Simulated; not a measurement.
# Molecular dynamics of GeNH$_{6}$F (part 1 of 5)

The run: molecular dynamics of GeNH$_{6}$F. Method and program: RHF/def2-SVP.

It belongs to a series of runs on one base structure; here: dynamics from the highest image of the converged band. Figures and captions count atoms from 1; the log counts them from 0 in places.

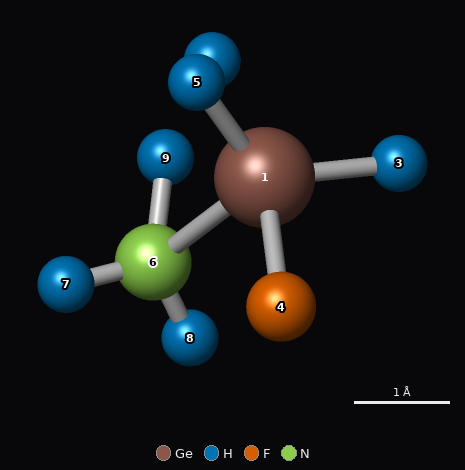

*The structure as given in the input (ball-and-stick view, seen at a tilt; atoms are numbered from 1 in the order of the input). Sticks mark near contacts.*

Bond lengths as drawn: F–Ge 1.76 Å, Ge–H 1.51 Å, Ge–N 1.94 Å and H–N 1.01 to 1.21 Å.

Input file:
```yaml
crystal:
  periodic: [false, false, false]
  atoms:
    - { symbol: Ge, position_ang: [-0.317099, 0.035245, -0.124595] }
    - { symbol: H, position_ang: [-0.03441, -0.970649, 1.704247] }
    - { symbol: H, position_ang: [0.839747, 0.909018, 0.305413] }
    - { symbol: F, position_ang: [-0.997008, 0.986402, -1.437833] }
    - { symbol: H, position_ang: [-0.188026, -1.322119, -0.778576] }
    - { symbol: "N", position_ang: [-1.847972, 0.173599, 1.058514] }
    - { symbol: H, position_ang: [-2.686453, -0.290288, 0.744371] }
    - { symbol: H, position_ang: [-2.080404, 1.101459, 1.377688] }
    - { symbol: H, position_ang: [-1.070173, -0.489966, 1.714871] }
basis:
  gaussian: { orbitals: def2-SVP }
hamiltonian:
  xc: hf
md:
  timestep: 0.5
  n_steps: 200
  ensemble: nve
  temperature: 300.0
  initial_velocities: maxwell_boltzmann
  seed: 10581
```

Launched with:
```bash
dft run input.yaml --threads 1 --pin off --max-ram 2048MiB --backend cpu --events-out ev --progress --plain --runs-dir out
```

Log:
```
Engine: dft, aarch64-unknown-linux-gnu
Functional definition: HF
  exchange = exact_x
  correlation = 0
967 factors; integrals over basis functions are off by at most 2.9e-4 eV
mean field evaluation 1: about -60741.1490 eV, gradient 3.5e1 eV
mean field evaluation 2: about -60741.1901 eV, gradient 3.5e1 eV
mean field evaluation 4: about -60743.7032 eV, gradient 2.5e0 eV
mean field evaluation 8: about -60743.7290 eV, gradient 1.8e-1 eV
mean field -60743.72911544 eV, -2232.2908714142 hartree, gradient 1.8e-5 eV, S^2 0.000000; 0 other end points of the search recorded, 0 dependent functions left out
the calculation of the forces begins
reference -60743.72911544 eV, -2232.2908714142 hartree; 27, 27 occupied and 63, 63 virtual orbitals, 967 factors
md step     0: t =     0.00 fs  T =   300.0 K  F+E_penalty+E_count = -60743.72911544 eV  E_kin = 0.271446 eV  conserved = -60743.45766945 eV  (34 SCF iters)
these checks for a lower state are left out or cut short: starts, cluster_reference, orbital_swaps, neighbouring_geometries, increment
967 factors; integrals over basis functions are off by at most 2.9e-4 eV
mean field evaluation 16: about -60743.7239 eV, gradient 2.5e-4 eV
mean field -60743.72388076 eV, -2232.2906790431 hartree, gradient 4.4e-5 eV, S^2 0.000000; 0 other end points of the search recorded, 0 dependent functions left out
the calculation of the forces begins
reference -60743.72388076 eV, -2232.2906790431 hartree; 27, 27 occupied and 63, 63 virtual orbitals, 967 factors
md step     1: t =     0.50 fs  T =   294.2 K  F+E_penalty+E_count = -60743.72388076 eV  E_kin = 0.266238 eV  conserved = -60743.45764322 eV  (32 SCF iters)
[... from here on the SCF iterations and repeated set-up lines of each step are left out, up to the last step ...]
md step     2: t =     1.00 fs  T =   278.6 K  F+E_penalty+E_count = -60743.70964255 eV  E_kin = 0.252101 eV  conserved = -60743.45754145 eV  (33 SCF iters)
md step     3: t =     1.50 fs  T =   255.0 K  F+E_penalty+E_count = -60743.68807738 eV  E_kin = 0.230692 eV  conserved = -60743.45738537 eV  (32 SCF iters)
md step     4: t =     2.00 fs  T =   226.0 K  F+E_penalty+E_count = -60743.66172578 eV  E_kin = 0.204524 eV  conserved = -60743.45720193 eV  (27 SCF iters)
md step     5: t =     2.50 fs  T =   195.1 K  F+E_penalty+E_count = -60743.63356291 eV  E_kin = 0.176546 eV  conserved = -60743.45701710 eV  (27 SCF iters)
md step     6: t =     3.00 fs  T =   165.5 K  F+E_penalty+E_count = -60743.60658298 eV  E_kin = 0.149731 eV  conserved = -60743.45685175 eV  (27 SCF iters)
md step     7: t =     3.50 fs  T =   140.1 K  F+E_penalty+E_count = -60743.58346790 eV  E_kin = 0.126749 eV  conserved = -60743.45671869 eV  (27 SCF iters)
md step     8: t =     4.00 fs  T =   121.3 K  F+E_penalty+E_count = -60743.56637885 eV  E_kin = 0.109756 eV  conserved = -60743.45662315 eV  (27 SCF iters)
md step     9: t =     4.50 fs  T =   110.9 K  F+E_penalty+E_count = -60743.55686929 eV  E_kin = 0.100304 eV  conserved = -60743.45656508 eV  (27 SCF iters)
md step    10: t =     5.00 fs  T =   109.8 K  F+E_penalty+E_count = -60743.55588860 eV  E_kin = 0.099347 eV  conserved = -60743.45654155 eV  (28 SCF iters)
md step    11: t =     5.50 fs  T =   118.6 K  F+E_penalty+E_count = -60743.56383015 eV  E_kin = 0.107281 eV  conserved = -60743.45654932 eV  (28 SCF iters)
md step    12: t =     6.00 fs  T =   137.0 K  F+E_penalty+E_count = -60743.58058321 eV  E_kin = 0.123998 eV  conserved = -60743.45658512 eV  (27 SCF iters)
md step    13: t =     6.50 fs  T =   164.6 K  F+E_penalty+E_count = -60743.60558873 eV  E_kin = 0.148946 eV  conserved = -60743.45664276 eV  (27 SCF iters)
md step    14: t =     7.00 fs  T =   200.3 K  F+E_penalty+E_count = -60743.63795196 eV  E_kin = 0.181245 eV  conserved = -60743.45670731 eV  (27 SCF iters)
md step    15: t =     7.50 fs  T =   243.1 K  F+E_penalty+E_count = -60743.67669313 eV  E_kin = 0.219941 eV  conserved = -60743.45675228 eV  (33 SCF iters)
md step    16: t =     8.00 fs  T =   292.2 K  F+E_penalty+E_count = -60743.72116799 eV  E_kin = 0.264422 eV  conserved = -60743.45674639 eV  (33 SCF iters)
md step    17: t =     8.50 fs  T =   348.0 K  F+E_penalty+E_count = -60743.77156249 eV  E_kin = 0.314894 eV  conserved = -60743.45666867 eV  (32 SCF iters)
md step    18: t =     9.00 fs  T =   411.9 K  F+E_penalty+E_count = -60743.82923179 eV  E_kin = 0.372703 eV  conserved = -60743.45652896 eV  (32 SCF iters)
md step    19: t =     9.50 fs  T =   486.5 K  F+E_penalty+E_count = -60743.89657400 eV  E_kin = 0.440187 eV  conserved = -60743.45638694 eV  (33 SCF iters)
md step    20: t =    10.00 fs  T =   574.5 K  F+E_penalty+E_count = -60743.97616109 eV  E_kin = 0.519802 eV  conserved = -60743.45635878 eV  (33 SCF iters)
md step    21: t =    10.50 fs  T =   676.9 K  F+E_penalty+E_count = -60744.06904124 eV  E_kin = 0.612446 eV  conserved = -60743.45659556 eV  (32 SCF iters)
md step    22: t =    11.00 fs  T =   790.6 K  F+E_penalty+E_count = -60744.17258398 eV  E_kin = 0.715381 eV  conserved = -60743.45720263 eV  (34 SCF iters)
md step    23: t =    11.50 fs  T =   907.4 K  F+E_penalty+E_count = -60744.27912290 eV  E_kin = 0.821042 eV  conserved = -60743.45808069 eV  (33 SCF iters)
md step    24: t =    12.00 fs  T =  1015.6 K  F+E_penalty+E_count = -60744.37771830 eV  E_kin = 0.918951 eV  conserved = -60743.45876692 eV  (32 SCF iters)
md step    25: t =    12.50 fs  T =  1107.9 K  F+E_penalty+E_count = -60744.46102526 eV  E_kin = 1.002441 eV  conserved = -60743.45858407 eV  (33 SCF iters)
md step    26: t =    13.00 fs  T =  1190.2 K  F+E_penalty+E_count = -60744.53438161 eV  E_kin = 1.076950 eV  conserved = -60743.45743174 eV  (33 SCF iters)
md step    27: t =    13.50 fs  T =  1281.2 K  F+E_penalty+E_count = -60744.61577064 eV  E_kin = 1.159281 eV  conserved = -60743.45648932 eV  (34 SCF iters)
md step    28: t =    14.00 fs  T =  1394.1 K  F+E_penalty+E_count = -60744.71850767 eV  E_kin = 1.261439 eV  conserved = -60743.45706856 eV  (34 SCF iters)
md step    29: t =    14.50 fs  T =  1519.5 K  F+E_penalty+E_count = -60744.83352374 eV  E_kin = 1.374863 eV  conserved = -60743.45866082 eV  (34 SCF iters)
md step    30: t =    15.00 fs  T =  1632.3 K  F+E_penalty+E_count = -60744.93659188 eV  E_kin = 1.476929 eV  conserved = -60743.45966306 eV  (34 SCF iters)
md step    31: t =    15.50 fs  T =  1715.0 K  F+E_penalty+E_count = -60745.01115692 eV  E_kin = 1.551743 eV  conserved = -60743.45941400 eV  (33 SCF iters)
md step    32: t =    16.00 fs  T =  1769.2 K  F+E_penalty+E_count = -60745.05915739 eV  E_kin = 1.600769 eV  conserved = -60743.45838878 eV  (34 SCF iters)
md step    33: t =    16.50 fs  T =  1810.1 K  F+E_penalty+E_count = -60745.09509262 eV  E_kin = 1.637793 eV  conserved = -60743.45729942 eV  (34 SCF iters)
md step    34: t =    17.00 fs  T =  1855.3 K  F+E_penalty+E_count = -60745.13530740 eV  E_kin = 1.678704 eV  conserved = -60743.45660315 eV  (34 SCF iters)
md step    35: t =    17.50 fs  T =  1916.3 K  F+E_penalty+E_count = -60745.19044095 eV  E_kin = 1.733942 eV  conserved = -60743.45649860 eV  (34 SCF iters)
md step    36: t =    18.00 fs  T =  1994.8 K  F+E_penalty+E_count = -60745.26191322 eV  E_kin = 1.804892 eV  conserved = -60743.45702164 eV  (34 SCF iters)
md step    37: t =    18.50 fs  T =  2081.4 K  F+E_penalty+E_count = -60745.34135095 eV  E_kin = 1.883314 eV  conserved = -60743.45803737 eV  (34 SCF iters)
md step    38: t =    19.00 fs  T =  2159.6 K  F+E_penalty+E_count = -60745.41313952 eV  E_kin = 1.954032 eV  conserved = -60743.45910784 eV  (34 SCF iters)
md step    39: t =    19.50 fs  T =  2213.0 K  F+E_penalty+E_count = -60745.46179880 eV  E_kin = 2.002363 eV  conserved = -60743.45943558 eV  (34 SCF iters)
md step    40: t =    20.00 fs  T =  2238.8 K  F+E_penalty+E_count = -60745.48410791 eV  E_kin = 2.025736 eV  conserved = -60743.45837171 eV  (34 SCF iters)
md step    41: t =    20.50 fs  T =  2255.6 K  F+E_penalty+E_count = -60745.49744757 eV  E_kin = 2.040879 eV  conserved = -60743.45656845 eV  (34 SCF iters)
md step    42: t =    21.00 fs  T =  2290.6 K  F+E_penalty+E_count = -60745.52859646 eV  E_kin = 2.072588 eV  conserved = -60743.45600813 eV  (34 SCF iters)
md step    43: t =    21.50 fs  T =  2351.9 K  F+E_penalty+E_count = -60745.58548727 eV  E_kin = 2.128032 eV  conserved = -60743.45745529 eV  (35 SCF iters)
md step    44: t =    22.00 fs  T =  2417.7 K  F+E_penalty+E_count = -60745.64681486 eV  E_kin = 2.187573 eV  conserved = -60743.45924226 eV  (34 SCF iters)
md step    45: t =    22.50 fs  T =  2459.5 K  F+E_penalty+E_count = -60745.68510322 eV  E_kin = 2.225373 eV  conserved = -60743.45973065 eV  (34 SCF iters)
md step    46: t =    23.00 fs  T =  2467.0 K  F+E_penalty+E_count = -60745.69110114 eV  E_kin = 2.232173 eV  conserved = -60743.45892822 eV  (34 SCF iters)
md step    47: t =    23.50 fs  T =  2451.1 K  F+E_penalty+E_count = -60745.67550743 eV  E_kin = 2.217840 eV  conserved = -60743.45766774 eV  (32 SCF iters)
md step    48: t =    24.00 fs  T =  2432.0 K  F+E_penalty+E_count = -60745.65717188 eV  E_kin = 2.200529 eV  conserved = -60743.45664293 eV  (25 SCF iters)
md step    49: t =    24.50 fs  T =  2426.8 K  F+E_penalty+E_count = -60745.65203924 eV  E_kin = 2.195844 eV  conserved = -60743.45619499 eV  (25 SCF iters)
md step    50: t =    25.00 fs  T =  2443.3 K  F+E_penalty+E_count = -60745.66719543 eV  E_kin = 2.210767 eV  conserved = -60743.45642889 eV  (26 SCF iters)
md step    51: t =    25.50 fs  T =  2477.5 K  F+E_penalty+E_count = -60745.69893868 eV  E_kin = 2.241654 eV  conserved = -60743.45728498 eV  (25 SCF iters)
md step    52: t =    26.00 fs  T =  2514.8 K  F+E_penalty+E_count = -60745.73395460 eV  E_kin = 2.275473 eV  conserved = -60743.45848127 eV  (32 SCF iters)
md step    53: t =    26.50 fs  T =  2536.5 K  F+E_penalty+E_count = -60745.75443192 eV  E_kin = 2.295081 eV  conserved = -60743.45935064 eV  (32 SCF iters)
md step    54: t =    27.00 fs  T =  2530.3 K  F+E_penalty+E_count = -60745.74853169 eV  E_kin = 2.289471 eV  conserved = -60743.45906042 eV  (32 SCF iters)
md step    55: t =    27.50 fs  T =  2503.2 K  F+E_penalty+E_count = -60745.72244357 eV  E_kin = 2.264977 eV  conserved = -60743.45746657 eV  (30 SCF iters)
md step    56: t =    28.00 fs  T =  2480.9 K  F+E_penalty+E_count = -60745.70076069 eV  E_kin = 2.244726 eV  conserved = -60743.45603462 eV  (26 SCF iters)
md step    57: t =    28.50 fs  T =  2484.4 K  F+E_penalty+E_count = -60745.70441829 eV  E_kin = 2.247916 eV  conserved = -60743.45650259 eV  (26 SCF iters)
md step    58: t =    29.00 fs  T =  2506.9 K  F+E_penalty+E_count = -60745.72660966 eV  E_kin = 2.268272 eV  conserved = -60743.45833750 eV  (31 SCF iters)
md step    59: t =    29.50 fs  T =  2520.4 K  F+E_penalty+E_count = -60745.74006301 eV  E_kin = 2.280499 eV  conserved = -60743.45956435 eV  (31 SCF iters)
md step    60: t =    30.00 fs  T =  2504.0 K  F+E_penalty+E_count = -60745.72504228 eV  E_kin = 2.265680 eV  conserved = -60743.45936207 eV  (32 SCF iters)
md step    61: t =    30.50 fs  T =  2458.6 K  F+E_penalty+E_count = -60745.68285764 eV  E_kin = 2.224573 eV  conserved = -60743.45828435 eV  (32 SCF iters)
md step    62: t =    31.00 fs  T =  2400.4 K  F+E_penalty+E_count = -60745.62905668 eV  E_kin = 2.171923 eV  conserved = -60743.45713359 eV  (32 SCF iters)
md step    63: t =    31.50 fs  T =  2348.4 K  F+E_penalty+E_count = -60745.58130961 eV  E_kin = 2.124916 eV  conserved = -60743.45639348 eV  (32 SCF iters)
md step    64: t =    32.00 fs  T =  2315.4 K  F+E_penalty+E_count = -60745.55131477 eV  E_kin = 2.095063 eV  conserved = -60743.45625189 eV  (27 SCF iters)
md step    65: t =    32.50 fs  T =  2303.9 K  F+E_penalty+E_count = -60745.54134551 eV  E_kin = 2.084613 eV  conserved = -60743.45673254 eV  (26 SCF iters)
md step    66: t =    33.00 fs  T =  2305.6 K  F+E_penalty+E_count = -60745.54384645 eV  E_kin = 2.086156 eV  conserved = -60743.45769073 eV  (32 SCF iters)
md step    67: t =    33.50 fs  T =  2304.7 K  F+E_penalty+E_count = -60745.54406847 eV  E_kin = 2.085354 eV  conserved = -60743.45871441 eV  (33 SCF iters)
md step    68: t =    34.00 fs  T =  2285.8 K  F+E_penalty+E_count = -60745.52725499 eV  E_kin = 2.068234 eV  conserved = -60743.45902074 eV  (32 SCF iters)
md step    69: t =    34.50 fs  T =  2246.4 K  F+E_penalty+E_count = -60745.49054584 eV  E_kin = 2.032587 eV  conserved = -60743.45795923 eV  (33 SCF iters)
md step    70: t =    35.00 fs  T =  2205.2 K  F+E_penalty+E_count = -60745.45139872 eV  E_kin = 1.995266 eV  conserved = -60743.45613250 eV  (32 SCF iters)
md step    71: t =    35.50 fs  T =  2190.1 K  F+E_penalty+E_count = -60745.43713417 eV  E_kin = 1.981657 eV  conserved = -60743.45547674 eV  (27 SCF iters)
md step    72: t =    36.00 fs  T =  2210.9 K  F+E_penalty+E_count = -60745.45725804 eV  E_kin = 2.000440 eV  conserved = -60743.45681791 eV  (32 SCF iters)
md step    73: t =    36.50 fs  T =  2247.5 K  F+E_penalty+E_count = -60745.49218863 eV  E_kin = 2.033609 eV  conserved = -60743.45857972 eV  (33 SCF iters)
md step    74: t =    37.00 fs  T =  2272.2 K  F+E_penalty+E_count = -60745.51501573 eV  E_kin = 2.055891 eV  conserved = -60743.45912468 eV  (31 SCF iters)
md step    75: t =    37.50 fs  T =  2273.8 K  F+E_penalty+E_count = -60745.51576455 eV  E_kin = 2.057346 eV  conserved = -60743.45841861 eV  (32 SCF iters)
md step    76: t =    38.00 fs  T =  2261.7 K  F+E_penalty+E_count = -60745.50369842 eV  E_kin = 2.046429 eV  conserved = -60743.45726942 eV  (31 SCF iters)
md step    77: t =    38.50 fs  T =  2254.1 K  F+E_penalty+E_count = -60745.49594194 eV  E_kin = 2.039585 eV  conserved = -60743.45635722 eV  (25 SCF iters)
md step    78: t =    39.00 fs  T =  2266.4 K  F+E_penalty+E_count = -60745.50666579 eV  E_kin = 2.050657 eV  conserved = -60743.45600900 eV  (25 SCF iters)
md step    79: t =    39.50 fs  T =  2304.4 K  F+E_penalty+E_count = -60745.54136801 eV  E_kin = 2.085052 eV  conserved = -60743.45631604 eV  (25 SCF iters)
md step    80: t =    40.00 fs  T =  2362.8 K  F+E_penalty+E_count = -60745.59515257 eV  E_kin = 2.137936 eV  conserved = -60743.45721621 eV  (32 SCF iters)
md step    81: t =    40.50 fs  T =  2426.4 K  F+E_penalty+E_count = -60745.65392767 eV  E_kin = 2.195496 eV  conserved = -60743.45843195 eV  (32 SCF iters)
md step    82: t =    41.00 fs  T =  2475.6 K  F+E_penalty+E_count = -60745.69933561 eV  E_kin = 2.239995 eV  conserved = -60743.45934107 eV  (32 SCF iters)
md step    83: t =    41.50 fs  T =  2497.4 K  F+E_penalty+E_count = -60745.71879526 eV  E_kin = 2.259684 eV  conserved = -60743.45911140 eV  (32 SCF iters)
md step    84: t =    42.00 fs  T =  2497.7 K  F+E_penalty+E_count = -60745.71750953 eV  E_kin = 2.259952 eV  conserved = -60743.45755773 eV  (32 SCF iters)
md step    85: t =    42.50 fs  T =  2501.4 K  F+E_penalty+E_count = -60745.71945123 eV  E_kin = 2.263361 eV  conserved = -60743.45609041 eV  (31 SCF iters)
md step    86: t =    43.00 fs  T =  2530.4 K  F+E_penalty+E_count = -60745.74600556 eV  E_kin = 2.289518 eV  conserved = -60743.45648764 eV  (32 SCF iters)
md step    87: t =    43.50 fs  T =  2578.4 K  F+E_penalty+E_count = -60745.79130481 eV  E_kin = 2.332999 eV  conserved = -60743.45830589 eV  (32 SCF iters)
md step    88: t =    44.00 fs  T =  2617.9 K  F+E_penalty+E_count = -60745.82829474 eV  E_kin = 2.368732 eV  conserved = -60743.45956297 eV  (31 SCF iters)
md step    89: t =    44.50 fs  T =  2627.5 K  F+E_penalty+E_count = -60745.83676467 eV  E_kin = 2.377388 eV  conserved = -60743.45937656 eV  (35 SCF iters)
md step    90: t =    45.00 fs  T =  2607.6 K  F+E_penalty+E_count = -60745.81769259 eV  E_kin = 2.359409 eV  conserved = -60743.45828316 eV  (32 SCF iters)
md step    91: t =    45.50 fs  T =  2574.7 K  F+E_penalty+E_count = -60745.78673409 eV  E_kin = 2.329625 eV  conserved = -60743.45710951 eV  (33 SCF iters)
md step    92: t =    46.00 fs  T =  2547.9 K  F+E_penalty+E_count = -60745.76178358 eV  E_kin = 2.305417 eV  conserved = -60743.45636676 eV  (33 SCF iters)
md step    93: t =    46.50 fs  T =  2540.0 K  F+E_penalty+E_count = -60745.75446290 eV  E_kin = 2.298207 eV  conserved = -60743.45625618 eV  (27 SCF iters)
md step    94: t =    47.00 fs  T =  2552.6 K  F+E_penalty+E_count = -60745.76646063 eV  E_kin = 2.309663 eV  conserved = -60743.45679729 eV  (26 SCF iters)
md step    95: t =    47.50 fs  T =  2576.6 K  F+E_penalty+E_count = -60745.78917538 eV  E_kin = 2.331335 eV  conserved = -60743.45784084 eV  (33 SCF iters)
md step    96: t =    48.00 fs  T =  2594.5 K  F+E_penalty+E_count = -60745.80648568 eV  E_kin = 2.347533 eV  conserved = -60743.45895293 eV  (33 SCF iters)
md step    97: t =    48.50 fs  T =  2589.2 K  F+E_penalty+E_count = -60745.80211791 eV  E_kin = 2.342766 eV  conserved = -60743.45935152 eV  (33 SCF iters)
md step    98: t =    49.00 fs  T =  2556.6 K  F+E_penalty+E_count = -60745.77166424 eV  E_kin = 2.313303 eV  conserved = -60743.45836106 eV  (33 SCF iters)
md step    99: t =    49.50 fs  T =  2514.2 K  F+E_penalty+E_count = -60745.73143380 eV  E_kin = 2.274899 eV  conserved = -60743.45653443 eV  (33 SCF iters)
md step   100: t =    50.00 fs  T =  2489.9 K  F+E_penalty+E_count = -60745.70868134 eV  E_kin = 2.252876 eV  conserved = -60743.45580566 eV  (34 SCF iters)
md step   101: t =    50.50 fs  T =  2494.2 K  F+E_penalty+E_count = -60745.71387993 eV  E_kin = 2.256791 eV  conserved = -60743.45708921 eV  (34 SCF iters)
md step   102: t =    51.00 fs  T =  2508.1 K  F+E_penalty+E_count = -60745.72822956 eV  E_kin = 2.269370 eV  conserved = -60743.45885976 eV  (34 SCF iters)
md step   103: t =    51.50 fs  T =  2503.5 K  F+E_penalty+E_count = -60745.72468654 eV  E_kin = 2.265256 eV  conserved = -60743.45943037 eV  (34 SCF iters)
md step   104: t =    52.00 fs  T =  2469.2 K  F+E_penalty+E_count = -60745.69287110 eV  E_kin = 2.234161 eV  conserved = -60743.45870976 eV  (33 SCF iters)
md step   105: t =    52.50 fs  T =  2414.5 K  F+E_penalty+E_count = -60745.64221842 eV  E_kin = 2.184724 eV  conserved = -60743.45749398 eV  (33 SCF iters)
md step   106: t =    53.00 fs  T =  2358.9 K  F+E_penalty+E_count = -60745.59083316 eV  E_kin = 2.134353 eV  conserved = -60743.45647973 eV  (35 SCF iters)
md step   107: t =    53.50 fs  T =  2319.2 K  F+E_penalty+E_count = -60745.55446065 eV  E_kin = 2.098445 eV  conserved = -60743.45601520 eV  (26 SCF iters)
md step   108: t =    54.00 fs  T =  2303.5 K  F+E_penalty+E_count = -60745.54043580 eV  E_kin = 2.084225 eV  conserved = -60743.45621092 eV  (27 SCF iters)
md step   109: t =    54.50 fs  T =  2308.3 K  F+E_penalty+E_count = -60745.54564283 eV  E_kin = 2.088622 eV  conserved = -60743.45702069 eV  (27 SCF iters)
md step   110: t =    55.00 fs  T =  2320.1 K  F+E_penalty+E_count = -60745.55744332 eV  E_kin = 2.099263 eV  conserved = -60743.45818007 eV  (35 SCF iters)
md step   111: t =    55.50 fs  T =  2320.2 K  F+E_penalty+E_count = -60745.55839429 eV  E_kin = 2.099320 eV  conserved = -60743.45907416 eV  (36 SCF iters)
md step   112: t =    56.00 fs  T =  2295.9 K  F+E_penalty+E_count = -60745.53619813 eV  E_kin = 2.077340 eV  conserved = -60743.45885827 eV  (34 SCF iters)
```

Run time: the run behind this (9 atoms in its input) took 4.5 min on one thread of Arm Neoverse V2, with a peak memory of 0.17 GiB. The host was shared with other jobs. The program was a development build.
